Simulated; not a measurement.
# Phonon branches of SiC

SiC, cubic, space group Fm3̄m (No. 225); a = 4.056 Å. The phonons were computed with PBE by linear response on a 4 × 4 × 4 mesh of wavevectors (a plane-wave cutoff of 420 eV and 20 × 20 × 20 k-points), at the computed lattice constants. The density of states beside it is slightly smoothed.

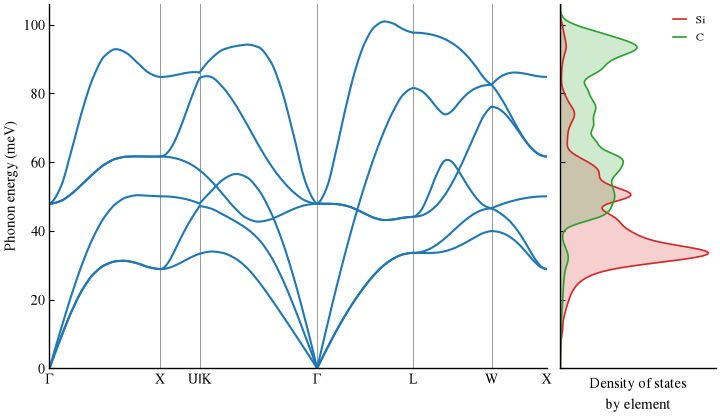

The primitive cell holds two atoms, which makes six branches: three acoustic ones and three optical ones. The top of the dispersion is 100.9 meV, reached between L and Γ, about 30 % of the way from L. In the lowest 30 % of the frequency range Si has 86 % of the density of states, in the highest quarter C has 92 %. Half of the modes lie below 52.2 meV, and the density of states is highest near 33.7 meV. The slopes of the acoustic branches next to Γ give speeds of sound towards X of 8.5 km/s for the two transverse waves and 10.8 km/s for the longitudinal one. Along Γ–X, for example, the two lowest branches coincide: they are the transverse acoustic pair, which reaches 28.9 meV at X. With these modes the heat capacity at 300 K is 68 % of the Dulong–Petit value.

The run (DFPT phonons, PBE, SiC, 2 atoms, k-mesh 20×20×20, cutoff 420 eV, q-mesh 4×4×4) took 3.1 min on 4 threads of Arm Neoverse V1, shared host.
